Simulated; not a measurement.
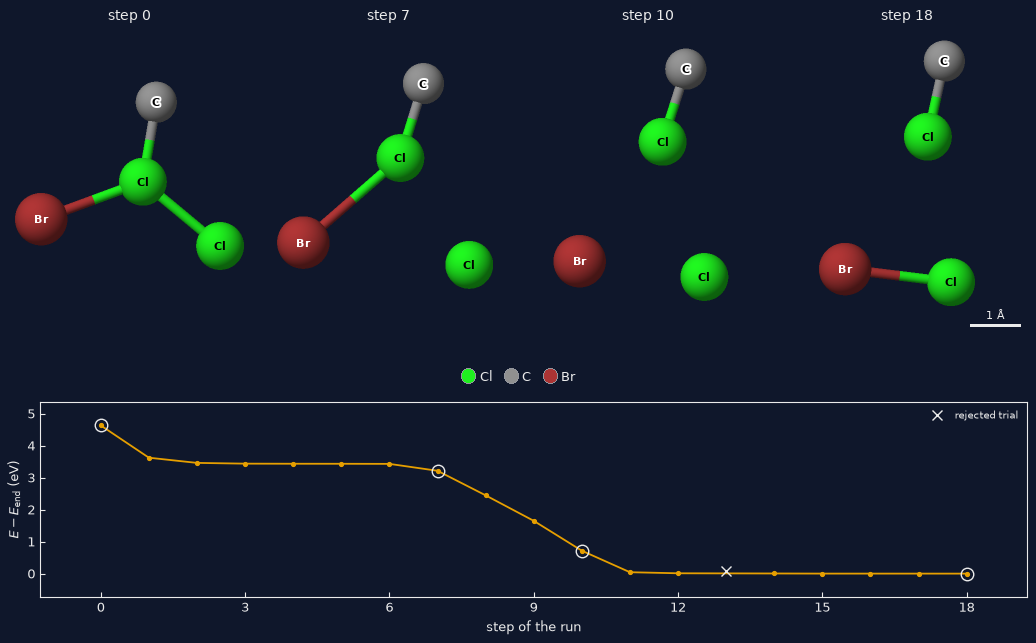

Frames of a relaxation of CBrCl$_{2}$ (charge +1), marked on the history of the run. Style: ball-and-stick. Shown face on.



Level of theory: RKS PBE-D4/def2-SVP.

Input file:
```yaml
crystal:
  periodic: [false, false, false]
  atoms:
    - {symbol: Cl, position_ang: [-0.001124, -0.032351, 0.020912]}
    - {symbol: C, position_ang: [1.230865, -0.398532, 1.041538]}
    - {symbol: Cl, position_ang: [-1.592421, -1.299302, -0.134672]}
    - {symbol: Br, position_ang: [0.063747, 1.831322, -1.183628]}
basis:
  gaussian: {orbitals: def2-SVP}
total_charge: 1
hamiltonian: {xc: pbe, dispersion: d4}
relax: {f_tol: 0.03, max_steps: 250}
```

Launched with:
```bash
dft run in.yaml --threads 2 --pin off --events-out ev --progress --plain --max-ram 4352MiB
```

### What happens along the run?

After 17 accepted moves (18 points after the start) the energy has fallen by 4.631 eV. Largest force component: 4.7 eV/Å at the start, 0.029 eV/Å at the end. The line search rejected the trial step at point 13 of the run, counted from 0. The largest move after the best rigid fit is that of Cl3, 1.20 Å. By element the largest moves are Cl 1.20 Å, Br 1.15 Å, C 0.87 Å. Near-neighbour distances that change, for instance: Cl3–Br4 3.694 → 2.180 Å, Cl1–Br4 2.220 → 3.191 Å, Cl1–Cl3 2.040 → 2.990 Å, Cl1–C2 1.641 → 1.575 Å. New bonds form, among them: Cl3–Br4 (3.69 → 2.18 Å). Bonds break, among them: Cl1–Br4 (2.22 → 3.19 Å), Cl1–Cl3 (2.04 → 2.99 Å). From step 0 to 7: Cl and Br atoms move most (0.48 Å), energy −1.417 eV. From step 7 to 10: Cl3 moves most (0.55 Å), energy −2.498 eV. From step 10 to 18: Cl3 moves most (0.26 Å), energy −0.716 eV.

The run behind this (4 atoms in its input) took 31 s on 2 threads of Arm Neoverse V2. The host was shared with other jobs. The program was a development build.
